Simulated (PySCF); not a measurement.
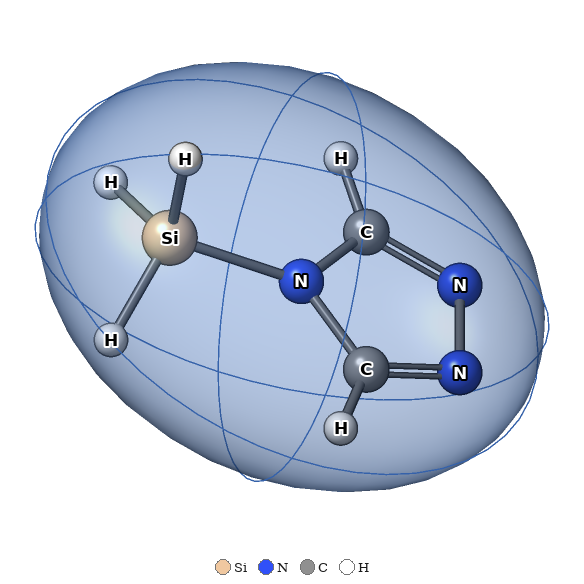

The ellipsoid shows the static dipole polarisability: its half-axes are proportional to the principal values. The computed structure is the end point of a PBE0-D3(BJ)/def2-SVP optimisation. No frequency run is at hand to confirm it as a minimum. Method: B3LYP/def2-SVPD (PySCF 2.14.0).

**How large and how anisotropic is the polarisability?**

Principal values 49.9, 71.1, 82.9 bohr³; mean 68.0 bohr³ (10.07 Å³); anisotropy 29.0 bohr³, so the longest axis is 1.66 times the shortest.

The TDDFT B3LYP/def2-SVPD run behind this (11 atoms in its input) took 32 s of wall time on one thread of Intel Xeon 6975P-C, with a peak memory of 0.75 GiB. The host was shared with other jobs.
